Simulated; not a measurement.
# CH2FLiS2: what the fields show

Input

```
crystal:
  periodic: [false, false, false]
  atoms:
    - {symbol: C, position_ang: [-1.086251, 0.203027, -1.732912]}
    - {symbol: F, position_ang: [-0.217164, -0.311140, 1.567791]}
    - {symbol: Li, position_ang: [-0.551248, 1.291281, 1.094709]}
    - {symbol: S, position_ang: [-1.153816, 1.778206, -1.119445]}
    - {symbol: S, position_ang: [-0.710580, -1.286189, -1.024299]}
    - {symbol: H, position_ang: [-1.331932, 0.122650, -2.793822]}
    - {symbol: H, position_ang: [-0.391155, -0.793444, 0.575315]}
basis:
  gaussian: {orbitals: def2-TZVPD}
magnetization: {spin_polarized: false, initial_magnetization: 0}
hamiltonian: {xc: {name: PBE0}}
output: {forces: true, orbitals: {seedname: orbitals}}
```

Command:

```sh
dft run input.yaml --threads 2 --pin off --max-ram 4350MiB --events-out events.jsonl --progress --plain --runs-dir runs
```

Geometry: B3LYP/6-31G*.

Level of theory: isolated molecule in a Gaussian basis; Kohn-Sham density functional theory, functional PBE0.

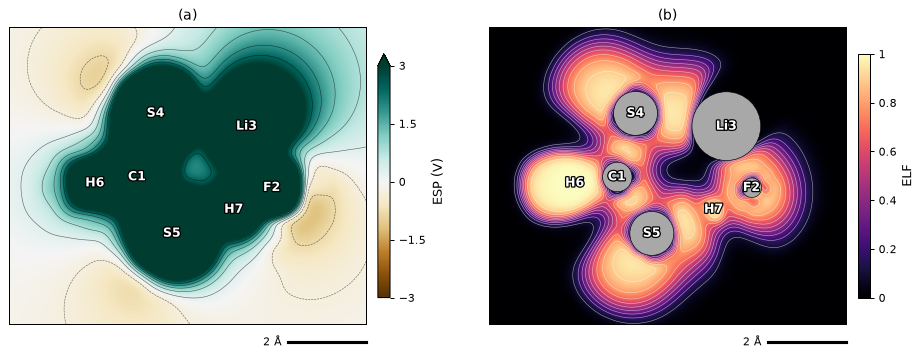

Figure 1. (a) electrostatic potential; (b) ELF on the molecular plane. Grey discs cover the atomic cores in the ELF map.

> Describe what can be read from this map.

The plane passes through C, F, Li, S and H nuclei.
C–S (1.69 Å): the ELF peaks at about 0.90 between the atoms: a covalent bond.
Li–F (1.70 Å): the ELF peaks at about 0.90 in the valence shell of F, 0.6 Å from its nucleus, and falls to about 0.10 next to Li (a closed-shell, largely ionic contact).
Li–S (2.35 Å): the ELF peaks at about 0.95 in the valence shell of S, 0.9 Å from its nucleus, and falls to about 0.05 next to Li: a largely ionic contact.
C–H (1.09 Å): the ELF climbs to about 1 towards the hydrogen, as it does in any bond to H (a covalent bond by its length).
F–H (1.12 Å): the ELF climbs to about 0.95 towards the hydrogen.
The ELF also peaks beside S5, away from the bonds: lone-pair regions.
In this plane, outside the dense part of the molecule, the potential is most negative (−1.2 V) near F2.

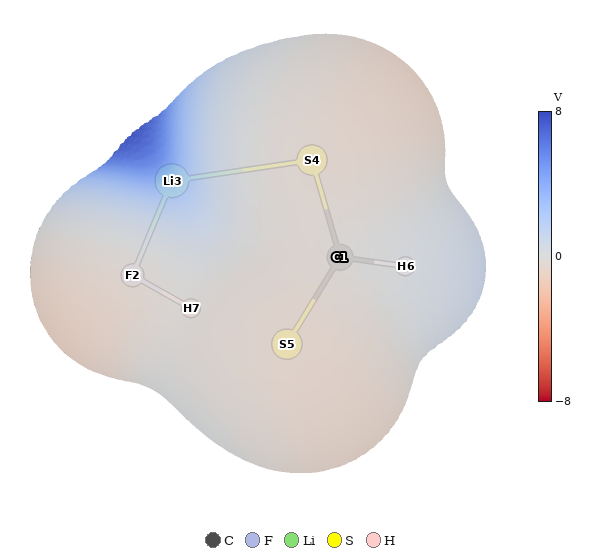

Figure 2. The molecular electrostatic potential painted on the density surface at 0.001 e/bohr³, seen across its widest extent; red is negative and blue positive.

> Which sites attract a positive test charge, and which a negative one?

A positive charge is drawn to the negative regions and a negative charge to the positive ones. The most negative region (about −0.9 V) lies over F2, the most positive (about +7.2 V) over Li3.

> How polar is the molecule by this calculation?

Its dipole moment is 3.06 D.

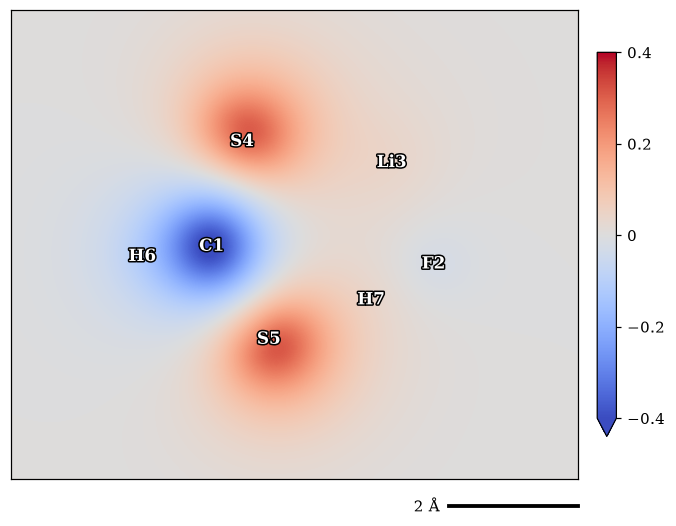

Figure 3. The LUMO on a plane 0.8 Å above the molecular plane (values in Å⁻³ᐟ²; the overall sign is arbitrary).

> Where does this orbital lie, and at what energy?

Its weight (Hirshfeld) is mainly on C1 (about 35 %), S5 (about 25 %) and S4 (about 25 %); it changes sign across the molecular plane (π type); π-antibonding (a node) across C1–S4 and C1–S5. Its energy is −2.18 eV.

The run behind this (7 atoms in its input) needed 7.2 s of wall time on 2 threads of Arm Neoverse V1. The host was shared with other jobs. The program was a development build.
